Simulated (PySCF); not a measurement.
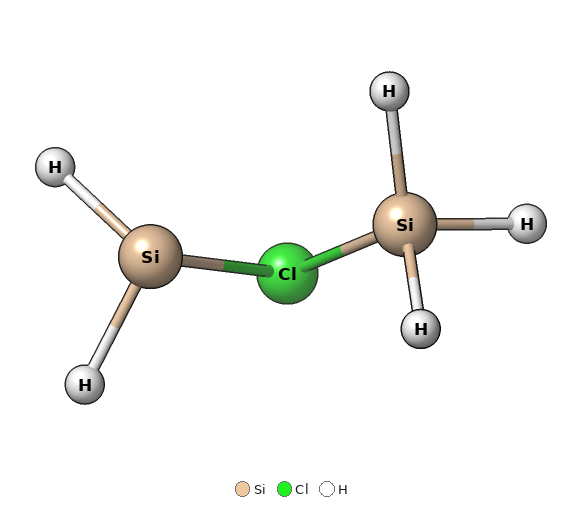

The computed structure is the end point of a PBE0-D4/def2-TZVP saddle-point search. Method: RKS PBE0-D4/def2-TZVPP, density fitting (PySCF 2.14.0).

What does the calculation give?

The species is ClH5Si2.
- dispersion correction: −16.2 kJ/mol

Cost: the PBE0-D4/def2-TZVPP run behind this (8 atoms in its input) took 13 s of wall time on 4 threads of Arm Neoverse N1. The host was shared with other jobs, which can slow a run.
